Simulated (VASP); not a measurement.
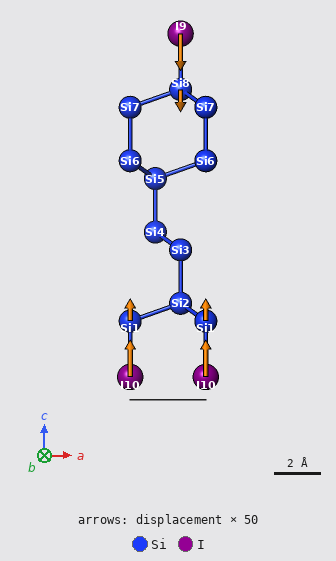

A relaxation of a slab of composition Si4I. The starting structure is drawn; orange arrows show the displacements, 50 times their true length.

A ball-and-stick model of the 1 × 2 repeat of the cell, outlined in the plane, without the vacuum, seen along the b axis.

The run lets the atoms move in a fixed cell.

All numbers below come from VASP, Kohn-Sham DFT of a periodic cell, r2SCAN, VASP PAW PBE potentials, recommended.

The input:
```
PREC = Accurate ; ENCUT = 520
EDIFF = 1E-6 ; ISMEAR = 0
SIGMA = 0.03 ; LREAL = F
LASPH = T ; NELM = 120
ALGO = Normal ; ISIF = 2
LWAVE = F ; LCHARG = F
LDIPOL = T ; IDIPOL = 3
DIPOL = 0.5 0.5 0.500 ; METAGGA = R2SCAN
LMIXTAU = T ; IBRION = 2
NSW = 90 ; EDIFFG = -0.01
KPAR = 4
```

Command:
```bash
cat potpaw_PBE.64/Si/POTCAR potpaw_PBE.64/I/POTCAR > POTCAR
mpirun -np 4 vasp_std > vasp.out
```

**What did the optimiser do to the structure, and how much energy did it gain?**

The largest moves relative to the layer's centre, 0.033 Å, are those of I9 and I10. I9 goes along the normal (−c). Largest moves by element: I 0.033 Å, Si 0.020 Å. The cell doesn't change. Near-neighbour distances that change, for instance: Si1–I10 2.460 → 2.447 Å, Si1–Si2 2.356 → 2.349 Å. Over 12 geometry steps the energy falls by 6.0 meV per cell of the calculation. The largest force component goes from 0.18 to 0.0051 eV/Å.

Timing: the r2SCAN relaxation behind this (10 atoms in its input) took 48 min (wall time) on 4 MPI ranks of Intel Xeon Platinum 8488C (Sapphire Rapids). The host was shared, so the time is rough.
